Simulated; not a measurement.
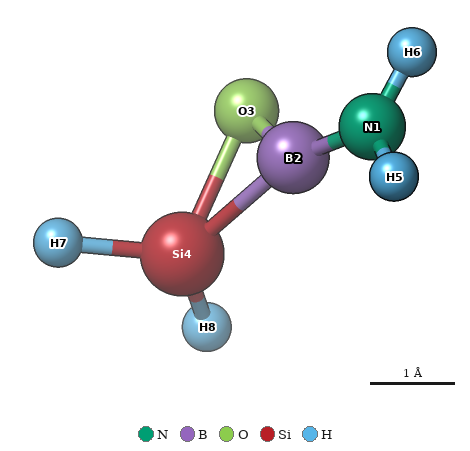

Fig. 1: The structure as given in the input (ball-and-stick view, seen at a tilt; atoms are numbered from 1 in the order of the input).

# Run report: BSiNH₄O, nudged elastic band

The run: nudged elastic band of BSiNH₄O, SMILES NB1O[SiH2]1. Method and program: RKS PBE0-D4/6-31G.

It belongs to a series of runs on one base structure; here: band between the two ends. Figures and captions count atoms from 1; the log counts them from 0 in places.

**Input file**
```yaml
crystal:
  periodic: [false, false, false]
  atoms:
    - { symbol: "N", position_ang: [-0.566399, 1.593962, -0.435739] }
    - { symbol: B, position_ang: [-0.076633, 0.392402, 0.054099] }
    - { symbol: O, position_ang: [0.438157, -0.064495, 1.242754] }
    - { symbol: Si, position_ang: [0.423944, -1.500019, 0.006909] }
    - { symbol: H, position_ang: [-0.904726, 1.696353, -1.377155] }
    - { symbol: H, position_ang: [-0.605495, 2.425779, 0.134711] }
    - { symbol: H, position_ang: [1.825032, -1.992202, -0.211641] }
    - { symbol: H, position_ang: [-0.44178, -2.608881, 0.530361] }
basis:
  gaussian: { orbitals: "6-31G" }
hamiltonian:
  xc: pbe0
  dispersion: d4
neb:
  order_check: false
  images: 5
  f_tol: 0.05
  max_iterations: 60
  initial_path: idpp
  final_atoms:
    - { symbol: "N", position_ang: [-0.56650231, 1.59359441, -0.43546514] }
    - { symbol: B, position_ang: [-0.07555483, 0.39250059, 0.05482349] }
    - { symbol: O, position_ang: [0.4382403, -0.06443798, 1.24442044] }
    - { symbol: Si, position_ang: [0.42467981, -1.49975506, 0.00728477] }
    - { symbol: H, position_ang: [-0.60819613, 2.42637878, 0.13341999] }
    - { symbol: H, position_ang: [-0.90313285, 1.69467634, -1.37773896] }
    - { symbol: H, position_ang: [1.82550263, -1.99213386, -0.21132423] }
    - { symbol: H, position_ang: [-0.44293662, -2.60792422, 0.52887864] }
```

Launch command:
```bash
dft run input.yaml --threads 1 --pin off --max-ram 2048MiB --backend cpu --events-out ev --progress --plain --runs-dir out
```

**Output**
```
Engine: dft, aarch64-unknown-linux-gnu
Functional definition: PBE0
  parameter a = 0.25
  parameter kappa = 0.804
  parameter beta = 0.06672455060314922
  exchange = (1 - a)*pbe_x(kappa = kappa, mu = beta*pi^2/3) + a*exact_x
  correlation = pbe_c(beta = beta)
646 factors; integrals over basis functions are off by at most 1.8e-4 eV
mean field evaluation 1: about -12139.1542 eV, gradient 6.1e1 eV
mean field evaluation 2: about -12113.7920 eV, gradient 1.2e2 eV
mean field evaluation 4: about -12146.4203 eV, gradient 7.4e0 eV
mean field evaluation 8: about -12146.5827 eV, gradient 5.6e-2 eV
mean field -12146.58268951 eV, -446.3786805900 hartree, gradient 6.5e-5 eV, S^2 0.000000; 0 other end points of the search recorded, 0 dependent functions left out
the calculation of the forces begins
reference -12146.58271371 eV, -446.3786814794 hartree; 19, 19 occupied and 29, 29 virtual orbitals, 646 factors
646 factors; integrals over basis functions are off by at most 1.8e-4 eV
mean field evaluation 16: about -12139.1521 eV, gradient 6.1e1 eV
mean field -12146.58269117 eV, -446.3786806510 hartree, gradient 6.5e-5 eV, S^2 0.000000; 0 other end points of the search recorded, 0 dependent functions left out
[... from here on the field's lines of each further geometry are left out, up to the last ...]
NEB iter   1: max|band force component| = 1.122e0 eV/Å  barrier→ = 0.7709 eV  barrier← = 0.7709 eV  Δτ_max = 0.0892 Å  (172 SCF iters)
NEB iter   2: max|band force component| = 7.422e-1 eV/Å  barrier→ = 0.7152 eV  barrier← = 0.7152 eV  Δτ_max = 0.0438 Å  (148 SCF iters)
NEB iter   3: max|band force component| = 2.585e-1 eV/Å  barrier→ = 0.6862 eV  barrier← = 0.6862 eV  CI = image 3  Δτ_max = 0.0481 Å  (155 SCF iters)
NEB iter   4: max|band force component| = 2.304e-1 eV/Å  barrier→ = 0.6765 eV  barrier← = 0.6765 eV  CI = image 3  Δτ_max = 0.0393 Å  (146 SCF iters)
NEB iter   5: max|band force component| = 1.103e-1 eV/Å  barrier→ = 0.6737 eV  barrier← = 0.6738 eV  CI = image 3  Δτ_max = 0.0162 Å  (147 SCF iters)
the calculation of the forces begins
reference -12146.44589317 eV, -446.3736534174 hartree; 19, 19 occupied and 29, 29 virtual orbitals, 646 factors
646 factors; integrals over basis functions are off by at most 1.8e-4 eV
mean field evaluation 352: about -12145.9105 eV, gradient 2.7e-3 eV
mean field -12145.91054084 eV, -446.3539795819 hartree, gradient 1.6e-5 eV, S^2 0.000000; 1 other end points of the search recorded, 0 dependent functions left out
the calculation of the forces begins
reference -12145.91056472 eV, -446.3539804594 hartree; 19, 19 occupied and 29, 29 virtual orbitals, 646 factors
NEB iter   6: max|band force component| = 3.855e-2 eV/Å  barrier→ = 0.6725 eV  barrier← = 0.6725 eV  CI = image 3  Δτ_max = 0.0000 Å  (251 SCF iters)
```

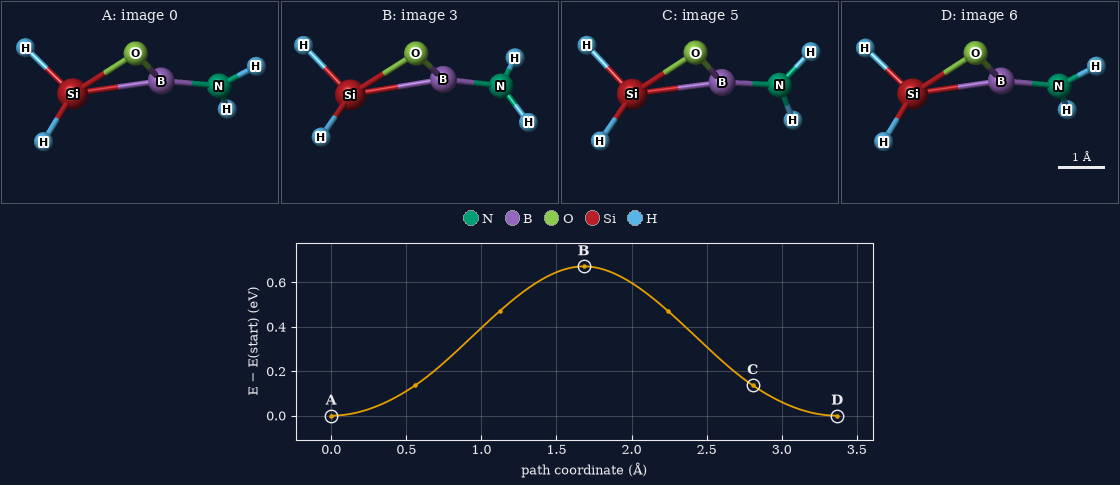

Fig. 2: Images of the last band (counted from 0; ball-and-stick, seen at a tilt) above the energy along the path; the line is a cubic interpolation that uses the forces. The highest image is number 3, 0.673 eV above the start and 0.673 eV above the end (the climbing image); start and end have the same energy. The path is 3.37 Å long. The band converged in 6 iterations.

```
Total energy: -12146.02275154 eV, -446.3581032490 hartree
Atom 0 at    -0.611050     1.633433    -0.438360 Å, force    -0.030487    -0.038575     0.005643 eV/Å
Atom 1 at    -0.153887     0.419652     0.108515 Å, force     0.011995     0.017090     0.003147 eV/Å
Atom 2 at     0.042002    -0.192588     1.277664 Å, force    -0.004432     0.003858    -0.004424 eV/Å
Atom 3 at     0.592683    -1.488020    -0.073346 Å, force     0.005137    -0.003961     0.009169 eV/Å
Atom 4 at    -1.565950     1.754061    -0.735292 Å, force     0.009562     0.019023    -0.006229 eV/Å
Atom 5 at     0.011396     2.386250    -0.681593 Å, force     0.009724     0.000510     0.002102 eV/Å
Atom 6 at     2.013574    -1.849905     0.287366 Å, force     0.004876     0.003668    -0.008097 eV/Å
Atom 7 at    -0.236668    -2.719983     0.199345 Å, force    -0.006375    -0.001614    -0.001311 eV/Å
Dipole moment:    -0.114953     0.335250    -0.499203 e Å
this run last wrote the band of iteration 6 to [file]
```

**The last band as extended XYZ (Å, eV, eV/Å)**
```
8
Properties=species:S:1:pos:R:3:forces:R:3 image=0 energy=-12146.69526
N    -0.5664    1.5940   -0.4357    0.0037   0.0003   0.0063
B    -0.0766    0.3924    0.0541   -0.0032  -0.0057  -0.0087
O     0.4382   -0.0645    1.2428    0.0040  -0.0017   0.0094
Si    0.4239   -1.5000    0.0069    0.0017  -0.0064   0.0015
H    -0.9047    1.6964   -1.3772   -0.0004   0.0010  -0.0039
H    -0.6055    2.4258    0.1347   -0.0036   0.0069  -0.0021
H     1.8250   -1.9922   -0.2116   -0.0026   0.0031  -0.0016
H    -0.4418   -2.6089    0.5304    0.0005   0.0026  -0.0009
8
Properties=species:S:1:pos:R:3:forces:R:3 image=1 energy=-12146.55811
N    -0.5794    1.5983   -0.4431   -0.0090  -0.0349  -0.0240
B    -0.1523    0.3789    0.0737    0.0296  -0.0038   0.0157
O     0.3419   -0.0898    1.2597    0.0944   0.0675  -0.0354
Si    0.4446   -1.5018   -0.0088   -0.0327  -0.0153   0.0529
H    -1.1887    1.6656   -1.2398    0.1935  -0.0278  -0.2038
H    -0.2950    2.4819   -0.0494   -0.1998   0.0022   0.2382
H     1.8942   -1.8993   -0.0516   -0.0346  -0.0107  -0.1458
H    -0.3733   -2.6909    0.4036   -0.0413   0.0229   0.1023
8
Properties=species:S:1:pos:R:3:forces:R:3 image=2 energy=-12146.22480
N    -0.6005    1.6160   -0.4398   -0.0273  -0.0648  -0.0264
B    -0.1745    0.3927    0.0952   -0.0173  -0.0148  -0.0064
O     0.2148   -0.1352    1.2735    0.1828   0.0956  -0.0079
Si    0.5052   -1.5020   -0.0526   -0.0689  -0.0278   0.0532
H    -1.4244    1.6903   -1.0108    0.1397  -0.0789  -0.3278
H    -0.0825    2.4726   -0.3336   -0.1221   0.0910   0.3606
H     1.9583   -1.8676    0.1283   -0.0367   0.0064  -0.1617
H    -0.3043   -2.7239    0.2841   -0.0502  -0.0067   0.1164
8
Properties=species:S:1:pos:R:3:forces:R:3 image=3 energy=-12146.02273
N    -0.6110    1.6334   -0.4384   -0.0305  -0.0386   0.0056
B    -0.1539    0.4197    0.1085    0.0120   0.0171   0.0031
O     0.0420   -0.1926    1.2777   -0.0044   0.0039  -0.0044
Si    0.5927   -1.4880   -0.0733    0.0051  -0.0040   0.0092
H    -1.5659    1.7541   -0.7353    0.0096   0.0190  -0.0062
H     0.0114    2.3862   -0.6816    0.0097   0.0005   0.0021
H     2.0136   -1.8499    0.2874    0.0049   0.0037  -0.0081
H    -0.2367   -2.7200    0.1993   -0.0064  -0.0016  -0.0013
8
Properties=species:S:1:pos:R:3:forces:R:3 image=4 energy=-12146.22435
N    -0.6084    1.6020   -0.4800    0.0043  -0.0331  -0.0146
B    -0.1203    0.4150    0.0832    0.0468   0.0007  -0.0041
O    -0.1272   -0.2346    1.2657   -0.1949  -0.0724  -0.0264
Si    0.6661   -1.4412   -0.0083    0.0674   0.0462   0.0437
H    -1.5795    1.8641   -0.4281    0.0196   0.1674   0.3536
H    -0.0326    2.2267   -1.0167   -0.0056  -0.1687  -0.3241
H     2.0636   -1.7969    0.4180    0.0315   0.0304   0.1208
H    -0.1694   -2.6922    0.1104    0.0310   0.0295  -0.1490
8
Properties=species:S:1:pos:R:3:forces:R:3 image=5 energy=-12146.55824
N    -0.6194    1.5624   -0.5126    0.0075  -0.0127  -0.0084
B    -0.1308    0.3898    0.0555   -0.0056  -0.0207  -0.0152
O    -0.2437   -0.2631    1.2514   -0.1082  -0.0409  -0.0195
Si    0.7096   -1.3979    0.0610    0.0244   0.0271   0.0435
H    -1.4507    2.0181   -0.1689    0.1321   0.1503   0.2377
H    -0.1815    2.0156   -1.2955   -0.0969  -0.1684  -0.2064
H     2.0920   -1.7079    0.5574    0.0036   0.0492   0.1053
H    -0.0833   -2.6742   -0.0040    0.0430   0.0161  -0.1371
8
Properties=species:S:1:pos:R:3:forces:R:3 image=6 energy=-12146.69526
N    -0.5676    1.5931   -0.4360    0.0039  -0.0018  -0.0029
B    -0.0758    0.3925    0.0547   -0.0029   0.0014   0.0073
O     0.4384   -0.0637    1.2444   -0.0015  -0.0039  -0.0113
Si    0.4256   -1.4995    0.0078   -0.0008   0.0017   0.0061
H    -0.6097    2.4260    0.1326   -0.0001   0.0010   0.0029
H    -0.9043    1.6936   -1.3783   -0.0002  -0.0001  -0.0014
H     1.8268   -1.9910   -0.2108   -0.0006   0.0011  -0.0003
H    -0.4412   -2.6080    0.5298    0.0022   0.0005  -0.0004
```

**Results in brief**

| quantity | value |
| --- | --- |
| outcome | converged |
| highest image above the start | 0.672 eV |
| highest image above the end | 0.672 eV |
| hardware | 1 thread of Arm Neoverse N1, 24 GiB of memory available, shared host |
| wall time | 1.9 min |
| peak memory | 0.11 GiB |

Whether the highest image is a saddle point, and of what order, was not checked.
